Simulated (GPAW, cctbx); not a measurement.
# Structure factors of CdO by PBE, LDA, RPBE and r²SCAN

CdO (space group Fm3̄m, No. 225), with a = 4.761 Å. The same cell was run with PBE, LDA, RPBE and r²SCAN in GPAW, and the bars show how far three structure factors of the conventional cell lie from those by PBE. The cell and the atoms were relaxed with PBE first. Core electrons are frozen as in free atoms, for r²SCAN as in those by PBE.

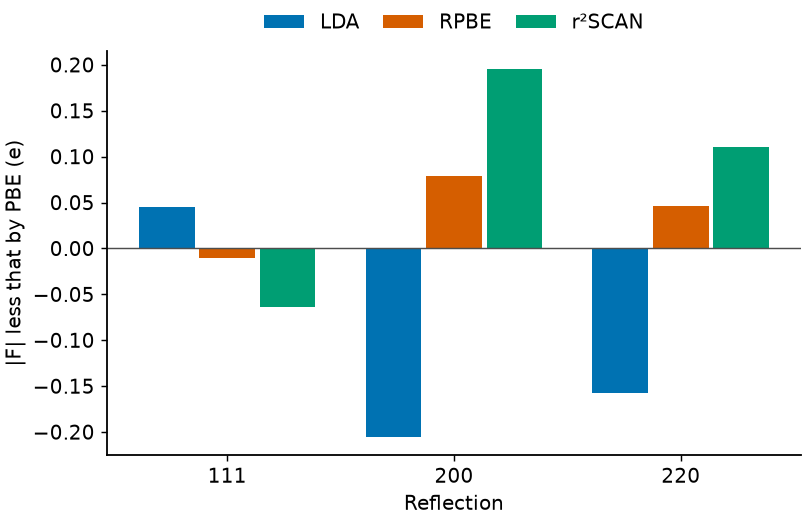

| functional | F(111) (e) | F(200) (e) | F(220) (e) |
| --- | --- | --- | --- |
| PBE | 135.033 | 175.873 | 150.377 |
| LDA | 135.078 | 175.668 | 150.219 |
| RPBE | 135.023 | 175.952 | 150.423 |
| r²SCAN | 134.969 | 176.068 | 150.488 |

The largest difference is −0.205 e, by LDA on 200. For comparison, bonding itself changes |F| of 200 by 1.062 e with PBE, so the choice of functional is a small correction to it.

Values given without a source come from calculations.

What the underlying runs cost (CdO), on shared hosts:

| program | run | level | atoms | k-mesh | cutoff | hardware | runs | wall time |
| --- | --- | --- | --- | --- | --- | --- | --- | --- |
| GPAW | SCF and density | PBE | 2 | 7×7×7 | 550 eV | 4 MPI ranks of Intel Xeon Platinum 8375C at 2.90GHz (Ice Lake) | 1 | 5.6 s |
| cctbx | structure factors | – | – | – | – | 1 thread of Intel Xeon Platinum 8375C at 2.90GHz (Ice Lake) | 2 | 0.22 to 0.25 s each |
| GPAW | SCF and density | LDA | 2 | 7×7×7 | 550 eV | 4 MPI ranks of Intel Xeon Platinum 8375C at 2.90GHz (Ice Lake) | 1 | 5.4 s |
| GPAW | SCF and density | RPBE | 2 | 7×7×7 | 550 eV | 4 MPI ranks of Intel Xeon Platinum 8375C at 2.90GHz (Ice Lake) | 1 | 5.6 s |
| GPAW | SCF and density | r2SCAN | 2 | 7×7×7 | 550 eV | 4 MPI ranks of Intel Xeon Platinum 8375C at 2.90GHz (Ice Lake) | 1 | 7.5 s |

Each time is that of one step. Some steps read the files of earlier runs, which need not all be listed here.
